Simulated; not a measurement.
## C₄H₈O₂: geometry relaxation

- system: C₄H₈O₂, SMILES CCCC(=O)O
- method: HF/6-31G*, RHF

The geometry comes from this level: PBE0-D4/def2-TZVP.

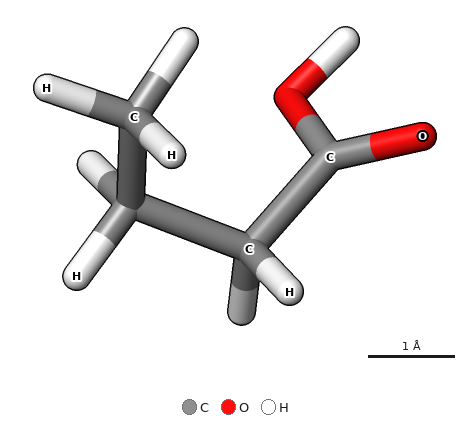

**Figure 1.** The starting structure (stick view, seen at a tilt). Bond lengths as drawn: C–C 1.50 to 1.53 Å, C–H 1.09 Å, C–O 1.20 to 1.35 Å and H–O 0.97 Å.

The input
```yaml
crystal:
  periodic: [false, false, false]
  atoms:
    - symbol: C
      position_ang: [-0.645840, 0.993790, 1.157890]
    - symbol: C
      position_ang: [-0.617450, 0.806450, -0.349040]
    - symbol: C
      position_ang: [-0.402320, -0.647170, -0.763400]
    - symbol: C
      position_ang: [0.897730, -1.217930, -0.275680]
    - symbol: O
      position_ang: [1.025050, -2.205320, 0.395840]
    - symbol: O
      position_ang: [1.954130, -0.488310, -0.683910]
    - symbol: H
      position_ang: [0.301560, 0.696100, 1.615410]
    - symbol: H
      position_ang: [-1.434980, 0.392190, 1.616680]
    - symbol: H
      position_ang: [-0.824700, 2.038310, 1.420850]
    - symbol: H
      position_ang: [-1.562220, 1.146200, -0.783220]
    - symbol: H
      position_ang: [0.169050, 1.424920, -0.788950]
    - symbol: H
      position_ang: [-0.405690, -0.724650, -1.855400]
    - symbol: H
      position_ang: [-1.195280, -1.288560, -0.376750]
    - symbol: H
      position_ang: [2.740960, -0.925980, -0.330330]
basis:
  gaussian: {orbitals: "6-31G*"}
total_charge: 0
magnetization: {spin_polarized: false, initial_magnetization: 0}
hamiltonian: {xc: hf}
relax: {f_tol: 0.002}
output: {orbitals: {seedname: orbitals}}
```

Run on 1 thread of Arm Neoverse V2, 24 GiB of memory available, shared host.

Command:
```bash
dft run run.yaml --threads 1 --pin off --max-ram 3480MiB --events-out events.jsonl --progress --plain --runs-dir runs
```

Log
```
The last accepted step is kept in runs//last_step.txt (removed where the run ends without a failure and the disk answers)
Functional definition: HF
  name "HF"
  exchange = exact_x
  correlation = 0
1208 factors; integrals over basis functions are off by at most 3.9e-4 eV
mean field evaluation 1: about -8318.7686 eV, gradient 4.6e1 eV
mean field evaluation 2: about -8318.8701 eV, gradient 4.6e1 eV
mean field evaluation 4: about -8323.2883 eV, gradient 5.0e0 eV
mean field evaluation 8: about -8323.3676 eV, gradient 4.5e-1 eV
mean field -8323.36924246 eV, -305.8781778782 hartree, gradient 1.2e-5 eV, S^2 0.000000; 0 other end points of the search recorded, 0 dependent functions left out
the calculation of the forces begins
reference -8323.36924246 eV, -305.8781778782 hartree; 24, 24 occupied and 82, 82 virtual orbitals, 1208 factors
relax step   1: F+E_penalty+E_count = -8323.36924246 eV  Δ(F+E_penalty+E_count) = +0.000e0 eV  max|allowed force component| = 1.158e0 eV/Å  Δτ_max = 0.0000 Å  (37 SCF iters, accepted)
these checks for a lower state are left out or cut short: starts, cluster_reference, orbital_swaps, neighbouring_geometries, increment
1208 factors; integrals over basis functions are off by at most 3.8e-4 eV
mean field evaluation 16: about -8323.4011 eV, gradient 4.0e-1 eV
mean field -8323.40140937 eV, -305.8793599903 hartree, gradient 2.0e-5 eV, S^2 0.000000; 0 other end points of the search recorded, 0 dependent functions left out
[... from here on the field's lines of each further geometry are left out, up to the last ...]
relax step   2: F+E_penalty+E_count = -8323.40140937 eV  Δ(F+E_penalty+E_count) = -3.217e-2 eV  max|allowed force component| = 2.707e-1 eV/Å  Δτ_max = 0.0438 Å  (36 SCF iters, accepted)
relax step   3: F+E_penalty+E_count = -8323.40350682 eV  Δ(F+E_penalty+E_count) = -2.097e-3 eV  max|allowed force component| = 1.283e-1 eV/Å  Δτ_max = 0.0054 Å  (28 SCF iters, accepted)
relax step   4: F+E_penalty+E_count = -8323.40369222 eV  Δ(F+E_penalty+E_count) = -1.854e-4 eV  max|allowed force component| = 9.547e-2 eV/Å  Δτ_max = 0.0101 Å  (29 SCF iters, accepted)
relax step   5: F+E_penalty+E_count = -8323.40394024 eV  Δ(F+E_penalty+E_count) = -2.480e-4 eV  max|allowed force component| = 1.963e-2 eV/Å  Δτ_max = 0.0032 Å  (29 SCF iters, accepted)
relax step   6: F+E_penalty+E_count = -8323.40399049 eV  Δ(F+E_penalty+E_count) = -5.025e-5 eV  max|allowed force component| = 3.405e-2 eV/Å  Δτ_max = 0.0088 Å  (29 SCF iters, accepted)
relax step   7: F+E_penalty+E_count = -8323.40402571 eV  Δ(F+E_penalty+E_count) = -3.522e-5 eV  max|allowed force component| = 7.446e-3 eV/Å  Δτ_max = 0.0011 Å  (27 SCF iters, accepted)
relax step   8: F+E_penalty+E_count = -8323.40405099 eV  Δ(F+E_penalty+E_count) = -2.528e-5 eV  max|allowed force component| = 9.801e-3 eV/Å  Δτ_max = 0.0060 Å  (28 SCF iters, accepted)
relax step   9: F+E_penalty+E_count = -8323.40409847 eV  Δ(F+E_penalty+E_count) = -4.748e-5 eV  max|allowed force component| = 1.603e-2 eV/Å  Δτ_max = 0.0223 Å  (36 SCF iters, accepted)
relax step  10: F+E_penalty+E_count = -8323.40411510 eV  Δ(F+E_penalty+E_count) = -1.662e-5 eV  max|allowed force component| = 8.618e-3 eV/Å  Δτ_max = 0.0095 Å  (29 SCF iters, accepted)
relax step  11: F+E_penalty+E_count = -8323.40412063 eV  Δ(F+E_penalty+E_count) = -5.537e-6 eV  max|allowed force component| = 1.619e-2 eV/Å  Δτ_max = 0.0077 Å  (29 SCF iters, accepted)
relax step  12: F+E_penalty+E_count = -8323.40410775 eV  Δ(F+E_penalty+E_count) = +1.289e-5 eV  max|allowed force component| = 1.911e-2 eV/Å  Δτ_max = 0.0057 Å  (28 SCF iters, rejected (line search))
relax step  13: F+E_penalty+E_count = -8323.40412717 eV  Δ(F+E_penalty+E_count) = -6.541e-6 eV  max|allowed force component| = 4.404e-3 eV/Å  Δτ_max = 0.0009 Å  (27 SCF iters, accepted)
the calculation of the forces begins
reference -8323.40412815 eV, -305.8794599035 hartree; 24, 24 occupied and 82, 82 virtual orbitals, 1208 factors
relax step  14: F+E_penalty+E_count = -8323.40412815 eV  Δ(F+E_penalty+E_count) = -9.731e-7 eV  max|allowed force component| = 1.414e-3 eV/Å  Δτ_max = 0.0005 Å  (23 SCF iters, accepted)
1208 factors; integrals over basis functions are off by at most 3.8e-4 eV
mean field evaluation 96: about -8322.1944 eV, gradient 2.7e1 eV
```

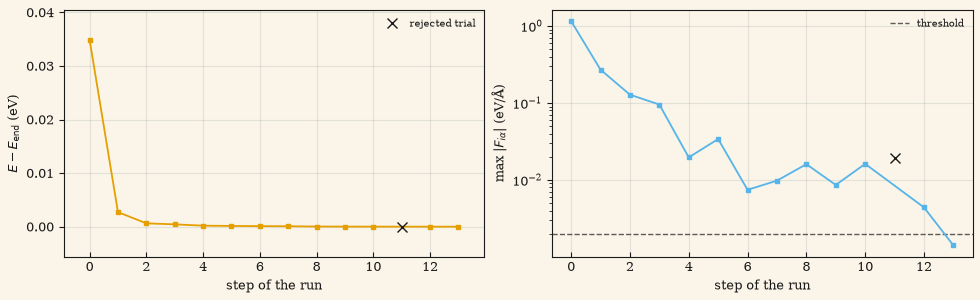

**Figure 2.** Progress of the relaxation, step by step (the first geometry is step 0 here and step 1 in the log).

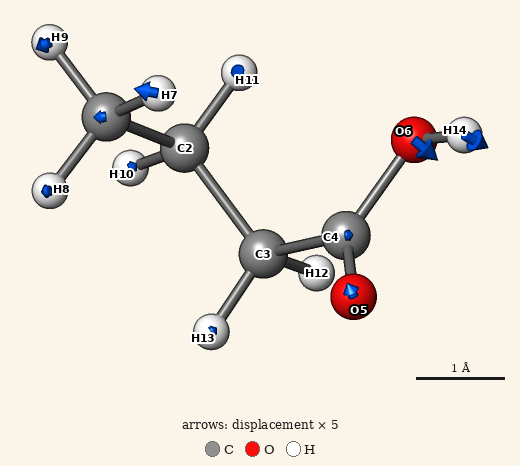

**Figure 3.** The starting structure with the displacements as blue arrows, magnified 5 times (ball-and-stick view, seen at a tilt). The two geometries are laid on each other by the best rigid fit. After 13 geometry steps the energy has fallen by 0.035 eV. The largest force component goes from 1.2 to 0.0014 eV/Å. The line search rejected the trial step at point 11 (counted from 0) and went back. The atom that moves furthest after the best rigid fit is O6 (0.074 Å). Largest moves by element: O 0.074 Å, H 0.073 Å, C 0.031 Å. Among the contacts that change: O6–H14 0.967 → 0.952 Å, C4–O6 1.347 → 1.333 Å, C4–O5 1.201 → 1.188 Å, C1–C2 1.519 → 1.529 Å. (Atoms are counted from 1 in the order of the input.)

```
mean field -8323.40412815 eV, -305.8794599035 hartree, gradient 3.8e-5 eV, S^2 0.000000; 1 other end points of the search recorded, 0 dependent functions left out
the calculation of the forces begins
reference -8323.40412815 eV, -305.8794599035 hartree; 24, 24 occupied and 82, 82 virtual orbitals, 1208 factors
Total energy: -8323.40412815 eV, -305.8794599035 hartree
Atom 0 at    -0.669495     1.003525     1.174579 Å, force     0.000017     0.000089    -0.000053 eV/Å
Atom 1 at    -0.610277     0.811015    -0.340857 Å, force     0.000028    -0.000072     0.000165 eV/Å
Atom 2 at    -0.391971    -0.649441    -0.762725 Å, force    -0.000193    -0.000013    -0.000422 eV/Å
Atom 3 at     0.914478    -1.224979    -0.279302 Å, force    -0.001055    -0.001269     0.000732 eV/Å
Atom 4 at     1.035531    -2.177374     0.420242 Å, force    -0.000028     0.000177    -0.000115 eV/Å
Atom 5 at     1.966967    -0.543312    -0.732573 Å, force     0.001414     0.000782    -0.000477 eV/Å
Atom 6 at     0.265328     0.723571     1.650773 Å, force    -0.000157     0.000010     0.000171 eV/Å
Atom 7 at    -1.457789     0.401681     1.616468 Å, force     0.000042    -0.000131    -0.000054 eV/Å
Atom 8 at    -0.864352     2.041957     1.421618 Å, force     0.000133     0.000024    -0.000056 eV/Å
Atom 9 at    -1.542791     1.147286    -0.783899 Å, force     0.000140    -0.000020    -0.000082 eV/Å
Atom 10 at     0.175863     1.427490    -0.762420 Å, force    -0.000125     0.000225    -0.000037 eV/Å
Atom 11 at    -0.395961    -0.717919    -1.846635 Å, force    -0.000063     0.000047     0.000061 eV/Å
Atom 12 at    -1.180090    -1.285280    -0.381009 Å, force     0.000104     0.000033     0.000223 eV/Å
Atom 13 at     2.754559    -0.958181    -0.394272 Å, force    -0.000257     0.000118    -0.000056 eV/Å
Dipole moment:    -0.028344     0.346054    -0.205690 e Å
```

Trajectory as extended XYZ (Å, eV, eV/Å), 7 of the 14 frames kept, from step=1 to step=14
```
14
Properties=species:S:1:pos:R:3:forces:R:3 step=1 energy=-8323.36924
C    -0.6458    0.9938    1.1579   -0.0249   0.0679   0.5394
C    -0.6175    0.8065   -0.3490   -0.0164   0.4215  -0.4253
C    -0.4023   -0.6472   -0.7634   -0.3468  -0.3979  -0.2751
C     0.8977   -1.2179   -0.2757    0.6255  -0.6725   0.4804
O     1.0251   -2.2053    0.3958   -0.0567   1.1582  -0.7949
O     1.9541   -0.4883   -0.6839    0.1779  -0.9717   0.6404
H     0.3016    0.6961    1.6154   -0.2351   0.1031  -0.0903
H    -1.4350    0.3922    1.6167    0.1821   0.1551  -0.1003
H    -0.8247    2.0383    1.4208    0.0415  -0.2406  -0.0577
H    -1.5622    1.1462   -0.7832    0.2393  -0.0922   0.1223
H     0.1691    1.4249   -0.7890   -0.2364  -0.1561   0.1287
H    -0.4057   -0.7247   -1.8554    0.0106   0.0055   0.2990
H    -1.1953   -1.2886   -0.3767    0.2055   0.1820  -0.1270
H     2.7410   -0.9260   -0.3303   -0.5663   0.4376  -0.3395
14
Properties=species:S:1:pos:R:3:forces:R:3 step=3 energy=-8323.40351
C    -0.6592    1.0063    1.1701   -0.0017   0.0240   0.0231
C    -0.6145    0.8101   -0.3447    0.0122  -0.0140   0.0097
C    -0.3955   -0.6507   -0.7617   -0.0106  -0.0242  -0.0495
C     0.9110   -1.2316   -0.2854    0.0503   0.1283   0.0136
O     1.0353   -2.2103    0.3750   -0.0207  -0.0644   0.0142
O     1.9641   -0.5192   -0.6921   -0.0716  -0.0541   0.0075
H     0.2809    0.7306    1.6383    0.0027  -0.0024  -0.0075
H    -1.4420    0.4053    1.6227   -0.0034  -0.0049  -0.0060
H    -0.8532    2.0451    1.4156   -0.0033   0.0075   0.0067
H    -1.5524    1.1418   -0.7798   -0.0033  -0.0062   0.0003
H     0.1648    1.4281   -0.7759    0.0085  -0.0012   0.0033
H    -0.4022   -0.7221   -1.8455   -0.0024  -0.0020  -0.0123
H    -1.1831   -1.2870   -0.3799   -0.0039  -0.0017   0.0073
H     2.7458   -0.9463   -0.3566    0.0472   0.0153  -0.0106
14
Properties=species:S:1:pos:R:3:forces:R:3 step=5 energy=-8323.40394
C    -0.6612    1.0079    1.1717    0.0000  -0.0053  -0.0138
C    -0.6134    0.8097   -0.3436   -0.0009  -0.0068   0.0072
C    -0.3953   -0.6514   -0.7622    0.0074   0.0070   0.0123
C     0.9115   -1.2305   -0.2834    0.0099   0.0004  -0.0089
O     1.0347   -2.2106    0.3763   -0.0135  -0.0013   0.0064
O     1.9634   -0.5217   -0.6949   -0.0182  -0.0040   0.0015
H     0.2786    0.7325    1.6405    0.0043  -0.0014   0.0042
H    -1.4443    0.4058    1.6221   -0.0033  -0.0031   0.0037
H    -0.8566    2.0466    1.4165   -0.0010   0.0032   0.0001
H    -1.5502    1.1419   -0.7803   -0.0038   0.0042  -0.0038
H     0.1679    1.4265   -0.7730    0.0042   0.0042  -0.0030
H    -0.4010   -0.7229   -1.8461   -0.0010   0.0020  -0.0048
H    -1.1827   -1.2872   -0.3795   -0.0038  -0.0044   0.0015
H     2.7486   -0.9465   -0.3641    0.0196   0.0052  -0.0026
14
Properties=species:S:1:pos:R:3:forces:R:3 step=7 energy=-8323.40403
C    -0.6624    1.0067    1.1719    0.0007   0.0020   0.0014
C    -0.6125    0.8099   -0.3433    0.0003   0.0018   0.0042
C    -0.3949   -0.6510   -0.7619   -0.0008  -0.0074  -0.0042
C     0.9116   -1.2303   -0.2824    0.0031   0.0074  -0.0063
O     1.0330   -2.2056    0.3846    0.0015  -0.0028   0.0063
O     1.9632   -0.5258   -0.7017   -0.0025   0.0026  -0.0001
H     0.2768    0.7314    1.6423   -0.0015  -0.0004  -0.0010
H    -1.4460    0.4040    1.6211    0.0001  -0.0001  -0.0011
H    -0.8586    2.0453    1.4172   -0.0004   0.0000   0.0008
H    -1.5482    1.1436   -0.7815    0.0006  -0.0003  -0.0004
H     0.1702    1.4264   -0.7710   -0.0005  -0.0002   0.0001
H    -0.4004   -0.7222   -1.8459   -0.0004   0.0012  -0.0002
H    -1.1829   -1.2867   -0.3795    0.0010   0.0013   0.0002
H     2.7509   -0.9456   -0.3699   -0.0012  -0.0051   0.0003
14
Properties=species:S:1:pos:R:3:forces:R:3 step=10 energy=-8323.40411
C    -0.6668    1.0039    1.1738   -0.0008   0.0018   0.0005
C    -0.6116    0.8109   -0.3417    0.0020  -0.0004   0.0010
C    -0.3925   -0.6493   -0.7636    0.0019   0.0002  -0.0028
C     0.9133   -1.2259   -0.2794   -0.0086  -0.0033   0.0068
O     1.0327   -2.1827    0.4146    0.0051   0.0082  -0.0074
O     1.9666   -0.5402   -0.7249    0.0009  -0.0065   0.0020
H     0.2706    0.7278    1.6472   -0.0004  -0.0006  -0.0005
H    -1.4514    0.3994    1.6186   -0.0004   0.0002  -0.0001
H    -0.8646    2.0418    1.4209    0.0001  -0.0004   0.0004
H    -1.5458    1.1457   -0.7823    0.0004  -0.0003  -0.0001
H     0.1725    1.4285   -0.7655    0.0004  -0.0002   0.0004
H    -0.3955   -0.7174   -1.8476   -0.0002  -0.0008   0.0003
H    -1.1809   -1.2854   -0.3831   -0.0006  -0.0004   0.0004
H     2.7533   -0.9571   -0.3870    0.0002   0.0026  -0.0009
14
Properties=species:S:1:pos:R:3:forces:R:3 step=12 energy=-8323.40411 accepted=F
C    -0.6705    1.0033    1.1750    0.0030  -0.0061  -0.0010
C    -0.6094    0.8108   -0.3404   -0.0029   0.0029  -0.0021
C    -0.3920   -0.6497   -0.7628    0.0020  -0.0060  -0.0009
C     0.9147   -1.2251   -0.2800    0.0094   0.0191   0.0160
O     1.0366   -2.1740    0.4240   -0.0030  -0.0107  -0.0023
O     1.9669   -0.5449   -0.7368   -0.0077  -0.0004  -0.0065
H     0.2632    0.7219    1.6524   -0.0004   0.0000   0.0015
H    -1.4602    0.4023    1.6157    0.0003   0.0000   0.0001
H    -0.8643    2.0419    1.4221   -0.0002   0.0010  -0.0017
H    -1.5410    1.1480   -0.7845   -0.0002   0.0013  -0.0010
H     0.1779    1.4266   -0.7608   -0.0011   0.0002  -0.0007
H    -0.3964   -0.7182   -1.8466   -0.0030   0.0030  -0.0024
H    -1.1801   -1.2853   -0.3806    0.0005  -0.0001  -0.0001
H     2.7548   -0.9576   -0.3967    0.0033  -0.0042   0.0012
14
Properties=species:S:1:pos:R:3:forces:R:3 step=14 energy=-8323.40413
C    -0.6695    1.0035    1.1746    0.0000   0.0001  -0.0001
C    -0.6103    0.8110   -0.3409    0.0000  -0.0001   0.0002
C    -0.3920   -0.6494   -0.7627   -0.0002   0.0000  -0.0004
C     0.9145   -1.2250   -0.2793   -0.0011  -0.0013   0.0007
O     1.0355   -2.1774    0.4202    0.0000   0.0002  -0.0001
O     1.9670   -0.5433   -0.7326    0.0014   0.0008  -0.0005
H     0.2653    0.7236    1.6508   -0.0002   0.0000   0.0002
H    -1.4578    0.4017    1.6165    0.0000  -0.0001  -0.0001
H    -0.8644    2.0420    1.4216    0.0001   0.0000  -0.0001
H    -1.5428    1.1473   -0.7839    0.0001   0.0000  -0.0001
H     0.1759    1.4275   -0.7624   -0.0001   0.0002   0.0000
H    -0.3960   -0.7179   -1.8466   -0.0001   0.0000   0.0001
H    -1.1801   -1.2853   -0.3810    0.0001   0.0000   0.0002
H     2.7546   -0.9582   -0.3943   -0.0003   0.0001  -0.0001
```

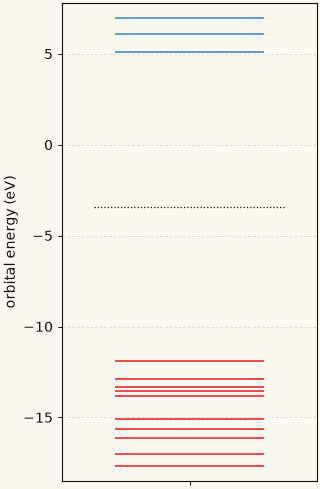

**Figure 4.** Orbital energies near the frontier; the dotted line parts filled from empty levels, and levels within 0.02 eV of each other stand side by side. Highest filled −11.92 eV, lowest empty 5.10 eV, 17.02 eV apart.

Results in brief

```tsv
quantity	value
outcome	converged
total energy	−305.879460 hartree
basis functions	106
largest force	0.002 eV/Å
SCF solution under orbital rotations	stable
HOMO	−11.92 eV
LUMO	5.10 eV
dipole moment	1.94 D
wall time	44 s
peak memory	0.22 GiB
```
